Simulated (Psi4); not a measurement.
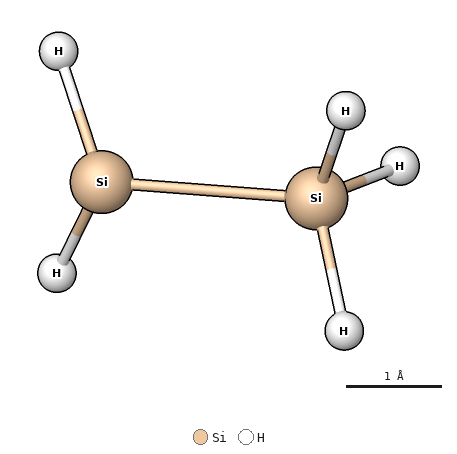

*The input geometry (ball-and-stick view, seen at a tilt).*

## Si₂H₅: field calculation

System: Si₂H₅, multiplicity 2, SMILES [SiH2][SiH3].
Method: SOS-MP2/def2-SVPD, UHF, in an applied electric field (Psi4 1.11).

The geometry comes from this level: PBE0-D4/def2-TZVP.

### What the program printed
```
Psi4 1.11 release

   => Loading Basis Set <=

    Name: DEF2-SVPD
    Role: ORBITAL
    Keyword: BASIS

         ---------------------------------------------------------
                                   SCF
                              UHF Reference
                        1 Threads,   1525 MiB Core
         ---------------------------------------------------------

  ==> Geometry <==

    Molecular point group: c1
    Full point group: C1

    Geometry (in Angstrom), charge = 0, multiplicity = 2:

       Center              X                  Y                   Z               Mass
    ------------   -----------------  -----------------  -----------------  -----------------
         SI          -0.209600000000    -1.361200000000    -0.191100000000    27.976926534650
         SI           0.357900000000     0.889200000000    -0.062000000000    27.976926534650
         H           -0.002600000000    -2.123900000000     1.070300000000     1.007825032230
         H           -1.573600000000    -1.624600000000    -0.725600000000     1.007825032230
         H            0.210000000000     1.502800000000    -1.408000000000     1.007825032230
         H           -0.495800000000     1.643100000000     0.898600000000     1.007825032230
         H            1.774900000000     1.006800000000     0.372200000000     1.007825032230

  Running in c1 symmetry.

  Rotational constants: A =      1.53012  B =      0.17242  C =      0.17087 [cm^-1]
  Rotational constants: A =  45871.88727  B =   5168.88521  C =   5122.54430 [MHz]
  Nuclear repulsion =   82.828903709675529

  Charge       = 0
  Multiplicity = 2
  Electrons    = 33
  Nalpha       = 17
  Nbeta        = 16

  ==> Algorithm <==

  SCF Algorithm Type is PK.
  DIIS enabled.
  MOM disabled.
  Fractional occupation disabled.
  Guess Type is MODHUCKEL.
  Energy threshold   = 1.00e-05
  Density threshold  = 1.00e-08
  Integral threshold = 1.00e-12

  ==> Primary Basis <==

  Basis Set: DEF2-SVPD
    Blend: DEF2-SVPD
    Number of shells: 40
    Number of basis functions: 88
    Number of Cartesian functions: 92
    Spherical Harmonics?: true
    Max angular momentum: 2

  ==> Integral Setup <==

  Using in-core PK algorithm.
   Calculation information:
      Number of atoms:                   7
      Number of AO shells:              40
      Number of primitives:             70
      Number of atomic orbitals:        92
      Number of basis functions:        88

      Integral cutoff                 1.00e-12
      Number of threads:                 1

  Performing in-core PK
  Using 15338972 doubles for integral storage.
  We computed 326667 shell quartets total.
  Whereas there are 336610 unique shell quartets.

  ==> DiskJK: Disk-Based J/K Matrices <==

    J tasked:                  Yes
    K tasked:                  Yes
    wK tasked:                  No
    Memory [MiB]:             1144
    Schwarz Cutoff:          1E-12

  Perturbing V by -0.005000 mu(z).
  Minimum eigenvalue in the overlap matrix is 3.6589598325E-04.
  Reciprocal condition number of the overlap matrix is 5.2664987697E-05.
    Using symmetric orthogonalization.

  ==> Pre-Iterations <==

   -------------------------------------------------------
    Irrep   Nso     Nmo     Nalpha   Nbeta   Ndocc  Nsocc
   -------------------------------------------------------
     A         88      88      17      16      16       1
   -------------------------------------------------------
    Total      88      88      17      16      16       1
   -------------------------------------------------------

  ==> Iterations <==

                        Total Energy        Delta E     RMS |[F,P]|

   @UHF iter   1:  -580.00322102747953   -5.80003e+02   1.25730e-02 DIIS/ADIIS
   @UHF iter   2:  -580.51719961018057   -5.13979e-01   1.72601e-03 DIIS/ADIIS
   @UHF iter   3:  -580.54480984632403   -2.76102e-02   5.32047e-04 DIIS/ADIIS
   @UHF iter   4:  -580.54826595638428   -3.45611e-03   1.88837e-04 DIIS/ADIIS
   @UHF iter   5:  -580.54896815685458   -7.02200e-04   5.65211e-05 DIIS
   @UHF iter   6:  -580.54904119144624   -7.30346e-05   2.40562e-05 DIIS
   @UHF iter   7:  -580.54905593836645   -1.47469e-05   7.81207e-06 DIIS
   @UHF iter   8:  -580.54905734481395   -1.40645e-06   2.80707e-06 DIIS
   @UHF iter   9:  -580.54905753653316   -1.91719e-07   8.72999e-07 DIIS
   @UHF iter  10:  -580.54905755463858   -1.81054e-08   2.85683e-07 DIIS
   @UHF iter  11:  -580.54905755653465   -1.89607e-09   8.73438e-08 DIIS
   @UHF iter  12:  -580.54905755670438   -1.69734e-10   2.24701e-08 DIIS
   @UHF iter  13:  -580.54905755671530   -1.09139e-11   7.75163e-09 DIIS
  Energy and wave function converged.

  ==> Post-Iterations <==

   @Spin Contamination Metric:   8.210793898E-03
   @S^2 Expected:                7.500000000E-01
   @S^2 Observed:                7.582107939E-01
   @S   Expected:                5.000000000E-01
   @S   Observed:                5.000000000E-01

    Orbital Energies [Eh]
    ---------------------

    Alpha Occupied:

       1A    -68.763073     2A    -68.761832     3A     -6.135431
       4A     -6.131676     5A     -4.252073     6A     -4.242543
       7A     -4.242352     8A     -4.241929     9A     -4.241821
      10A     -4.241394    11A     -0.760413    12A     -0.673501
      13A     -0.504678    14A     -0.492283    15A     -0.476319
      16A     -0.426319    17A     -0.325349

    Alpha Virtual:

      18A      0.083223    19A      0.088386    20A      0.121286
      21A      0.129881    22A      0.133413    23A      0.137112
      24A      0.163695    25A      0.172101    26A      0.205449
      27A      0.211003    28A      0.213848    29A      0.220545
      30A      0.240797    31A      0.261991    32A      0.277292
      33A      0.315826    34A      0.326788    35A      0.331320
      36A      0.350539    37A      0.356452    38A      0.369768
      39A      0.371525    40A      0.374878    41A      0.391275
      42A      0.395800    43A      0.422778    44A      0.424108
      45A      0.444968    46A      0.473727    47A      0.497508
      48A      0.507476    49A      0.510188    50A      0.536393
      51A      0.550436    52A      0.586460    53A      0.695965
      54A      0.707448    55A      0.746677    56A      0.790783
      57A      0.793933    58A      0.825996    59A      0.830408
      60A      0.862601    61A      0.912137    62A      0.913112
      63A      0.923425    64A      0.951458    65A      0.955798
      66A      0.978436    67A      0.979597    68A      1.108026
      69A      1.243168    70A      1.282680    71A      1.285116
      72A      1.288264    73A      1.319818    74A      1.842539
      75A      1.910195    76A      1.942783    77A      1.952612
      78A      1.982406    79A      2.020038    80A      2.046965
      81A      2.126584    82A      2.153681    83A      2.165136
      84A      2.321760    85A      2.362904    86A      2.509934
      87A      2.539424    88A      2.561798

    Beta Occupied:

       1A    -68.761892     2A    -68.757463     3A     -6.131743
       4A     -6.127338     5A     -4.242095     6A     -4.241860
       7A     -4.241740     8A     -4.238482     9A     -4.238349
      10A     -4.230249    11A     -0.740115    12A     -0.644480
      13A     -0.501645    14A     -0.483170    15A     -0.474570
      16A     -0.414497

    Beta Virtual:

      17A      0.032349    18A      0.088663    19A      0.096201
      20A      0.126402    21A      0.140917    22A      0.147891
      23A      0.153321    24A      0.175135    25A      0.187879
      26A      0.208484    27A      0.217476    28A      0.226077
      29A      0.233700    30A      0.245116    31A      0.276550
      32A      0.294094    33A      0.319413    34A      0.330795
      35A      0.337496    36A      0.355847    37A      0.362517
      38A      0.374024    39A      0.378041    40A      0.383827
      41A      0.400147    42A      0.402364    43A      0.427622
      44A      0.430948    45A      0.450055    46A      0.476437
      47A      0.503054    48A      0.512391    49A      0.518943
      50A      0.538036    51A      0.560674    52A      0.598795
      53A      0.711920    54A      0.741470    55A      0.771150
      56A      0.798929    57A      0.808122    58A      0.830200
      59A      0.831932    60A      0.882344    61A      0.915429
      62A      0.921417    63A      0.944721    64A      0.961187
      65A      0.966962    66A      0.987431    67A      0.992515
      68A      1.114048    69A      1.245196    70A      1.283464
      71A      1.289220    72A      1.292700    73A      1.324808
      74A      1.843551    75A      1.910910    76A      1.944530
      77A      1.953444    78A      1.985250    79A      2.022964
      80A      2.048024    81A      2.127405    82A      2.154489
      83A      2.166624    84A      2.322838    85A      2.365476
      86A      2.512311    87A      2.541522    88A      2.563102

    Final Occupation by Irrep:
              A
    DOCC [    16 ]
    SOCC [     1 ]
    NA   [    17 ]
    NB   [    16 ]

  @UHF Final Energy:  -580.54905755671530

   => Energetics <=

    Nuclear Repulsion Energy =             82.8289037096755294
    One-Electron Energy =                -969.3732463691627572
    Two-Electron Energy =                 305.9952851027720158
    Total Energy =                       -580.5490575567152973

  UHF NO Occupations:
  HONO-2 :   15  A 1.9995744
  HONO-1 :   16  A 1.9968102
  HONO-0 :   17  A 1.0000000
  LUNO+0 :   18  A 0.0031898
  LUNO+1 :   19  A 0.0004256
  LUNO+2 :   20  A 0.0003465
  LUNO+3 :   21  A 0.0001345

Computation Completed

Properties will be evaluated at   0.000000,   0.000000,   0.000000 [a0]

Properties computed using the SCF density matrix

 Multipole Moments:

 ------------------------------------------------------------------------------------
     Multipole            Electronic (a.u.)      Nuclear  (a.u.)        Total (a.u.)
 ------------------------------------------------------------------------------------

 L = 1.  Multiply by 2.5417464519 to convert [e a0] to [Debye]
 Dipole X            :         -3.7643695            3.7588542           -0.0055152
 Dipole Y            :         11.7534888          -11.7234829            0.0300059
 Dipole Z            :          6.5919969           -6.3039374            0.2880595
 Magnitude           :                                                    0.2896706

 ------------------------------------------------------------------------------------

	total time  =          1 seconds =       0.02 minutes
 MINTS: Wrapper to libmints.

   Calculation information:
      Number of threads:                 1
      Number of atoms:                   7
      Number of AO shells:              40
      Number of SO shells:              40
      Number of primitives:             70
      Number of atomic orbitals:        92
      Number of basis functions:        88

      Number of irreps:                  1
      Integral cutoff                 1.00e-12
      Number of functions per irrep: [  88 ]

 OEINTS: Overlap, kinetic, potential, dipole, and quadrupole integrals
         stored in file 35.

      Computing two-electron integrals...done
      Computed 7384513 non-zero two-electron integrals.
        Stored in file 33.

  Module OCC Options:
  ----------------------------------------------------------------------------
  ACTIVE                        => (empty)
  BASIS_RELATIVISTIC            => (empty)
  BENCH                         => (empty)
  CACHELEVEL                    => (empty)
  CCL_ENERGY                    => (empty)
  CC_MAXITER                    => (empty)
  CC_TYPE                       => (empty)
  CEPA_OS_SCALE                 => (empty)
  CEPA_SOS_SCALE                => (empty)
  CEPA_SS_SCALE                 => (empty)
  CEPA_TYPE                     => (empty)
  CI_TYPE                       => (empty)
  CUBEPROP_BASIS_FUNCTIONS      => (empty)
  CUBEPROP_FILEPATH             => (empty)
  CUBEPROP_ISOCONTOUR_THRESHOLD => (empty)
  CUBEPROP_ORBITALS             => (empty)
  CUBEPROP_TASKS                => (empty)
  CUBIC_BASIS_TOLERANCE         => (empty)
  CUBIC_BLOCK_MAX_POINTS        => (empty)
  CUBIC_GRID_OVERAGE            => (empty)
  CUBIC_GRID_SPACING            => (empty)
  CUTOFF                        => (empty)
  DDX                           => (empty)
  DEBUG                         => (empty)
  DERTYPE                       => (empty)
  DF_BASIS_CC                   => (empty)
  DIE_IF_NOT_CONVERGED          => (empty)
  DIIS_MAX_VECS                 => (empty)
  DIIS_MIN_VECS                 => (empty)
  DKH_ORDER                     => (empty)
  DOCC                          => (empty)
  DO_DIIS                       => (empty)
  DO_LEVEL_SHIFT                => (empty)
  DO_SCS                        => (empty)
  DO_SOS                        => (empty)
  E3_SCALE                      => (empty)
  EA_POLES                      => (empty)
  EKT_EA                        => (empty)
  EKT_IP                        => (empty)
  EP_EA_POLES                   => (empty)
  EP_IP_POLES                   => (empty)
  EP_MAXITER                    => (empty)
  EXTERNAL_POTENTIAL_SYMMETRY   => (empty)
  E_CONVERGENCE                 => 1e-05           !
  FREEZE_CORE                   => TRUE            !
  FREEZE_CORE_POLICY            => (empty)
  FROZEN_DOCC                   => (empty)
  FROZEN_UOCC                   => (empty)
  INTEGRAL_PACKAGE              => (empty)
  IP_POLES                      => (empty)
  LEVEL_SHIFT                   => (empty)
  LITERAL_CFOUR                 => (empty)
  LS_THC_BASIS_TOLERANCE        => (empty)
  LS_THC_DF                     => (empty)
  LS_THC_PRUNING_SCHEME         => (empty)
  LS_THC_RADIAL_POINTS          => (empty)
  LS_THC_SPHERICAL_POINTS       => (empty)
  LS_THC_S_EPSILON              => (empty)
  LS_THC_WEIGHTS_TOLERANCE      => (empty)
  MAT_NUM_COLUMN_PRINT          => (empty)
  MAX_MOGRAD_CONVERGENCE        => (empty)
  MAX_RADIAL_MOMENT             => (empty)
  MBIS_D_CONVERGENCE            => (empty)
  MBIS_MAXITER                  => (empty)
  MBIS_PRUNING_SCHEME           => (empty)
  MBIS_RADIAL_POINTS            => (empty)
  MBIS_SPHERICAL_POINTS         => (empty)
  MOGRAD_DAMPING                => (empty)
  MOLDEN_WITH_VIRTUAL           => (empty)
  MO_MAXITER                    => (empty)
  MO_READ                       => (empty)
  MO_STEP_MAX                   => (empty)
  MO_WRITE                      => (empty)
  MP2_OS_SCALE                  => (empty)
  MP2_SOS_SCALE                 => (empty)
  MP2_SOS_SCALE2                => (empty)
  MP2_SS_SCALE                  => (empty)
  MP2_TYPE                      => CONV            !
  MP_TYPE                       => (empty)
  NAT_ORBS                      => (empty)
  NUM_FROZEN_DOCC               => (empty)
  NUM_FROZEN_UOCC               => (empty)
  NUM_GPUS                      => (empty)
  OCC_ORBS_PRINT                => (empty)
  OEPROP                        => (empty)
  OPT_METHOD                    => (empty)
  ORBITAL_OPTIMIZER_PACKAGE     => (empty)
  ORB_OPT                       => FALSE           !
  ORB_RESP_SOLVER               => (empty)
  ORTH_TYPE                     => (empty)
  OS_SCALE                      => (empty)
  PARENT_SYMMETRY               => (empty)
  PCG_BETA_TYPE                 => (empty)
  PCG_CONVERGENCE               => (empty)
  PCG_MAXITER                   => (empty)
  PCM                           => (empty)
  PE                            => (empty)
  PRINT                         => (empty)
  PRINT_NOONS                   => (empty)
  PROPERTIES                    => (empty)
  PROPERTIES_ORIGIN             => (empty)
  PUREAM                        => (empty)
  QC_MODULE                     => (empty)
  RAS1                          => (empty)
  RAS2                          => (empty)
  RAS3                          => (empty)
  RAS4                          => (empty)
  RELATIVISTIC                  => (empty)
  RELAXED                       => (empty)
  REMP_A                        => (empty)
  RESTRICTED_DOCC               => (empty)
  RESTRICTED_UOCC               => (empty)
  RMS_MOGRAD_CONVERGENCE        => (empty)
  R_CONVERGENCE                 => (empty)
  SCF_TYPE                      => PK              !
  SCREENING                     => (empty)
  SCS_TYPE                      => (empty)
  SOCC                          => (empty)
  SOS_TYPE                      => (empty)
  SPIN_SCALE_TYPE               => SOS             !
  SS_SCALE                      => (empty)
  SYMMETRIZE                    => (empty)
  TPDM_ABCD_TYPE                => (empty)
  WFN                           => (empty)
  WFN_TYPE                      => OMP2            !
  WRITER_FILE_LABEL             => (empty)
  ZORA_BASIS_TOLERANCE          => (empty)
  ZORA_NR_DEBUG                 => (empty)
  ZORA_PRUNING_SCHEME           => (empty)
  ZORA_RADIAL_POINTS            => (empty)
  ZORA_SPHERICAL_POINTS         => (empty)

 ==============================================================================
 ==============================================================================
 ==============================================================================

                             MP2

 ==============================================================================
 ==============================================================================
 ==============================================================================

	MO spaces per irreps...

	IRREP   FC   AOCC  BOCC  AVIR    BVIR  FV
	==========================================
	   A    10     7     6    71     72     0
	==========================================

	Computing MP2 energy using SCF MOs (Canonical MP2)...
	==============================================================================
	Nuclear Repulsion Energy (a.u.)    :    82.82890370967553
	SCF Energy (a.u.)                  :  -580.54905755671530
	REF Energy (a.u.)                  :  -580.54905755671530
	Alpha-Alpha Contribution (a.u.)    :    -0.01839931113071
	Alpha-Beta Contribution (a.u.)     :    -0.17040825310113
	Beta-Beta Contribution (a.u.)      :    -0.01096107353494
	Scaled_SS Correlation Energy (a.u.):    -0.00978679488855
	Scaled_OS Correlation Energy (a.u.):    -0.20448990372136
	SCS-MP2 Total Energy (a.u.)        :  -580.76333425532516
	SOS-MP2 Total Energy (a.u.)        :  -580.77058828574673
	SCSN-MP2 Total Energy (a.u.)       :  -580.60073183372685
	SCS-MP2-VDW Total Energy (a.u.)    :  -580.78186031301755
	SOS-PI-MP2 Total Energy (a.u.)     :  -580.78762911105684
	MP2 Correlation Energy (a.u.)      :    -0.19976863776678
	MP2 Total Energy (a.u.)            :  -580.74882619448204
	==============================================================================

	total time  =          1 seconds =       0.02 minutes

    Psi4 run time: 0:00:03.65
```

This output came from the following input.

### Input file (input.in)
```
memory 1600 mb

molecule m {
  0 2
  Si    -0.209600    -1.361200    -0.191100
  Si     0.357900     0.889200    -0.062000
  H     -0.002600    -2.123900     1.070300
  H     -1.573600    -1.624600    -0.725600
  H      0.210000     1.502800    -1.408000
  H     -0.495800     1.643100     0.898600
  H      1.774900     1.006800     0.372200
  symmetry c1
  no_reorient
  no_com
}

set basis def2-SVPD
set reference uhf
set scf_type pk
set freeze_core true
set mp2_type conv
set perturb_h true
set perturb_with dipole
set perturb_dipole [0.0, 0.0, -0.005]
set e_convergence 1e-05
set guess modhuckel
set maxiter 100

energy_value, wavefunction = energy('sos-mp2', return_wfn=True)
```

Command:
```bash
psi4 -i input.in -o input.out -n 1
```

### Key numbers

```csv
quantity,value
outcome,converged
total energy,−580.770588 hartree
SCF energy,−580.549058 hartree
MP2 energy,−580.748826 hartree
correlation energy,−0.221531 hartree
basis functions,88
⟨S²⟩,0.758
hardware,"1 thread of Intel Xeon @ 2.90GHz (Ice Lake), 16 GiB of memory available, shared host"
wall time,4.5 s
peak memory,0.43 GiB
```

### Notes

Settings chosen away from the usual ones: e_convergence set to 1e-05; guess set to modhuckel.
